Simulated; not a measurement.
# A series of single points on BiO

System: BiO (Pm-3m, 2 atoms in the cell).
Method: DFT PBEsol, scalar-relativistic, plane waves, PAW, no spin polarisation.

The 5 runs differ only in the geometry, by an even scaling of the cell at fixed fractional positions. The structure was built on a prototype by a generator; it need not be a known phase.

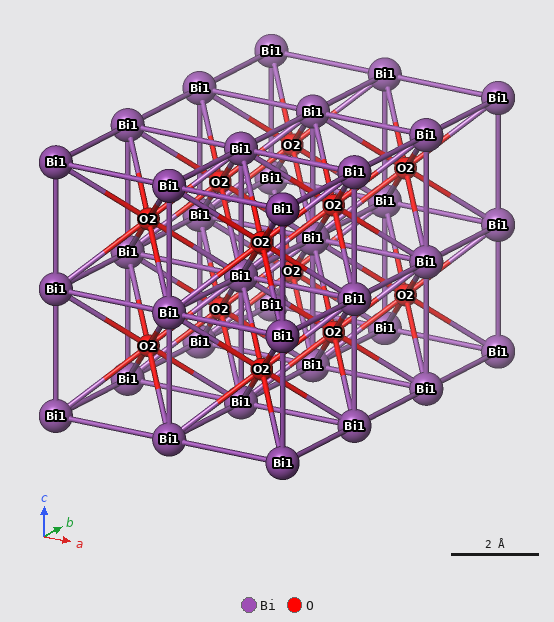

Figure 1. The structure of run 3 (ball-and-stick view of the cell of the calculation, repeated 2 × 3 × 2, seen at an oblique angle; atoms are numbered from 1 in the order of the input).

### Input of run 3
```yaml
crystal:
  lattice:
    - [3.119940576, 0.0, 0.0]
    - [0.0, 3.119940576, 0.0]
    - [0.0, 0.0, 3.119940576]
  atoms:
    - { symbol: Bi, position: [0.0, 0.0, 0.0] }
    - { symbol: O, position: [0.5, 0.5, 0.5] }
basis:
  ecutwfc: 420
  ecutrho_ratio: 4
kpoints:
  mp_grid: { grid: [12, 12, 12] }
hamiltonian:
  xc: pbesol
scf:
  occupations: { method: gaussian, width: 0.05 }
output:
  forces: true
  stress: true
  eigenvalues: true
```

Command:
```bash
dft run input.yaml --threads 8 --pin off --max-ram 15360MiB --backend cpu --events-out ev --progress --plain --runs-dir out
```

Lattice vectors (Å) and fractional positions of run 3:
```
   3.119941    0.000000    0.000000
   0.000000    3.119941    0.000000
   0.000000    0.000000    3.119941
Bi  0.000000  0.000000  0.000000
O   0.500000  0.500000  0.500000
```

Run 2 differs from it as follows:
```diff
-    - [3.119940576, 0.0, 0.0]
-    - [0.0, 3.119940576, 0.0]
-    - [0.0, 0.0, 3.119940576]
+    - [3.0042793644, 0.0, 0.0]
+    - [0.0, 3.0042793644, 0.0]
+    - [0.0, 0.0, 3.0042793644]
```

### Results, with one run withheld

| run | volume per atom (Å³) | free energy per atom, from the lowest run given (meV) | pressure (GPa) |
| --- | --- | --- | --- |
| 1 | 12.105 | 577.63 | 61.51 |
| 2 | 13.558 | ? | ? |
| 3 | 15.185 | 15.08 | 6.67 |
| 4 | 15.945 | 0.00 | 0.00 |
| 5 | 15.976 | 0.04 | −0.23 |

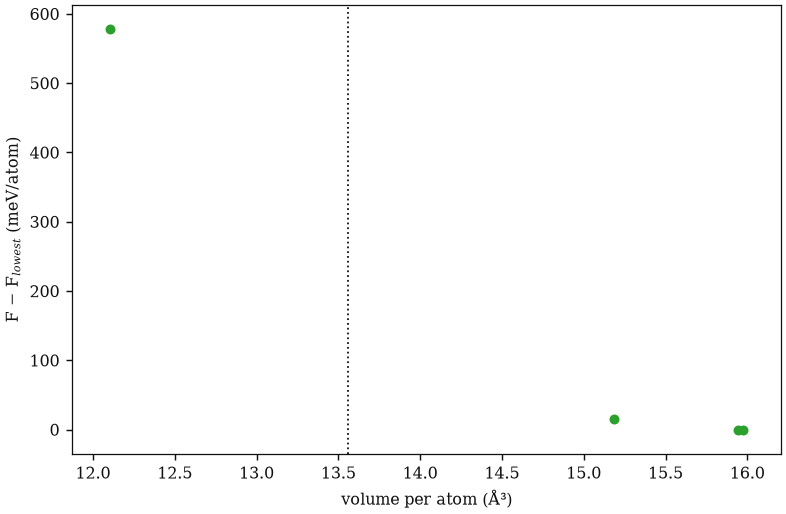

Figure 2. Free energy per atom of the runs given; the dotted line marks run 2.

Fit the runs given and predict run 2.

A quadratic polynomial in V^(−2/3) (the Birch–Murnaghan form), fitted to the 4 runs given, misses them by at most 0.01 meV per atom. With x = V^(−2/3) − 0.16706 Å⁻², it reads F = 47.626 + 10454 x + 5.7361e+05 x² (meV per atom). At run 2 it gives 184.34 meV per atom, and the run itself gives 182.97. The slope of the fit gives a pressure −dF/dV of 28.50 GPa there, and the run prints 28.38 GPa. The two needn't agree exactly: the fit is approximate, and the printed stress is taken on a finite basis. The fit has its minimum at 15.931 Å³ per atom, where V d²F/dV² gives 128 GPa: the bulk modulus at this level, since symmetry fixes the shape and the positions. So low a polynomial doesn't follow these energies more closely.

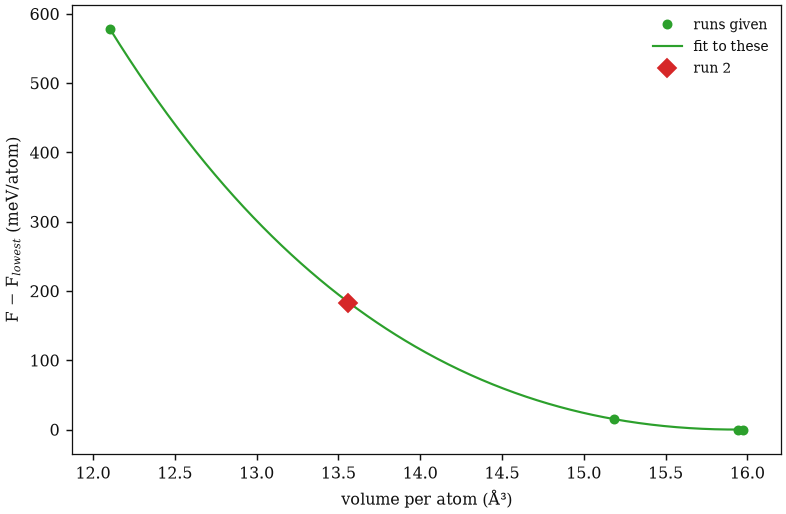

Figure 3. The fit and the withheld run.

### Output, shortened to warnings, some set-up lines, iterations and results (run 2)
```
Basis set: ecut = 420 eV, 515 PW (Γ), exchange–correlation on 48×48×48 points (8 copies of the dense FFT grid, shifted against one another)
Symmetry: 48 space group operations
k-points: 84 of 1728
Initial density: superposition of atomic densities (neutral atoms: chi_scale 0, normalization atom), corrected by the library's trained network
[...]
SCF iter   1: F=—  HF=-12800.525104 eV  |F-HF|=—  |Δ(HF+E_count)|=         —  Δρ=1.07e-2  dr2=2.15e-2  ethr=1.77e-3  ⟨swp⟩=5.2  Hψ=6437  notcnv=0
SCF iter   2: F=—  HF=-12800.518833 eV  |F-HF|=—  |Δ(HF+E_count)|=   6.27e-3  Δρ=5.82e-3  dr2=6.97e-3  ethr=1.02e-4  ⟨swp⟩=1.9  Hψ=2146  notcnv=0  defer=27
SCF iter   3: F=—  HF=-12800.516933 eV  |F-HF|=—  |Δ(HF+E_count)|=   1.90e-3  Δρ=8.84e-4  dr2=1.07e-4  ethr=3.32e-5  ⟨swp⟩=2.8  Hψ=2322  notcnv=0  defer=28
SCF iter   4: F=—  HF=-12800.516909 eV  |F-HF|=—  |Δ(HF+E_count)|=   2.41e-5  Δρ=1.97e-4  dr2=7.59e-6  ethr=5.10e-7  ⟨swp⟩=2.0  Hψ=2098  notcnv=0  defer=28
SCF iter   5: F=—  HF=-12800.516914 eV  |F-HF|=—  |Δ(HF+E_count)|=   4.93e-6  Δρ=6.11e-5  dr2=9.49e-7  ethr=3.62e-8  ⟨swp⟩=2.0  Hψ=1814  notcnv=0  defer=28
SCF iter   6: F=—  HF=-12800.516914 eV  |F-HF|=—  |Δ(HF+E_count)|=   2.01e-7  Δρ=2.28e-5  dr2=1.18e-7  ethr=4.52e-9  ⟨swp⟩=1.0  Hψ=1217  notcnv=0  defer=28
SCF iter   7: F=-12800.516914 eV  HF=-12800.516914 eV  |F-HF|=1.55e-10  |Δ(HF+E_count)|=   3.35e-8  Δρ=8.21e-7  dr2=1.76e-10  ethr=4.76e-10  ⟨swp⟩=6.9  Hψ=4930  notcnv=0
SCF 1 converged in 7 iterations: F = -12800.516914 eV  dr2 = 1.76e-10
SCF converged after 7 iterations
Free energy (F): -12800.516914 eV
Harris-Foulkes:  -12800.516914 eV  (|F-HF|=1.55e-10)
Internal energy: -12800.514496 eV  (E = F + TS)
E sigma→0 (E₀):  -12800.515705 eV
Entropy (-TS):   -0.002417 eV (-1.209 meV/atom)
Fermi energy:    17.331597 eV
--- Per-component energies (eV) ---
  E_band       = 34.178851
  E_kinetic    = 482.079111
  E_local      = -1277.996221  (includes V_loc(G=0)·N_el)
  E_nonlocal   = 612.929548
  E_hartree    = 390.615099
  E_xc         = -227.111032
  E_vxc        = -242.731098  (∫ρ·V_xc dr)
  E_paw        = -10660.515843  (= ΣΔE_a)
  E_vpaw       = -321.334700  (= ΣTr[D̂ρ^β])
  E_aug_tail   = 0.001997  (compensation charges beyond the density's cutoff)
  E_ewald      = -2120.642195
  E_core_change = 0.125040  (= ΣΔE_core)
  E_smearing   = -0.002417  (= −TS)
  E_closure    = -0.000000  (closes the sum)
  Σ components = -12800.516914   (vs F -12800.516914, Δ=0.00e0)
--- Forces (eV/Å), atoms counted from 1 ---
  atom   1  Bi    -0.00000000     0.00000000    -0.00000000
  atom   2  O      0.00000000    -0.00000000    -0.00000000
  max |Σ_I F_I| component: 1.80e-29 eV/Å
--- Stress (GPa, compression-positive) ---
       28.378504      -0.000000       0.000000
       -0.000000      28.378504       0.000000
        0.000000       0.000000      28.378504
  P = ⅓ Tr σ = 28.3785 GPa (283.785 kbar)
```

Notes: Spin–orbit coupling is left out, which matters for Bi. The cell holds an odd number of electrons but the run has no spin polarisation, so it comes out as a metal.

Cost: 5 timed runs behind this (PBEsol single point; inputs of 2 atoms) took 0.91 to 1 s of wall time each (median 0.94 s), on 8 threads of Intel Xeon at 2.7 GHz. The hosts were shared with other jobs. The program was a development build.
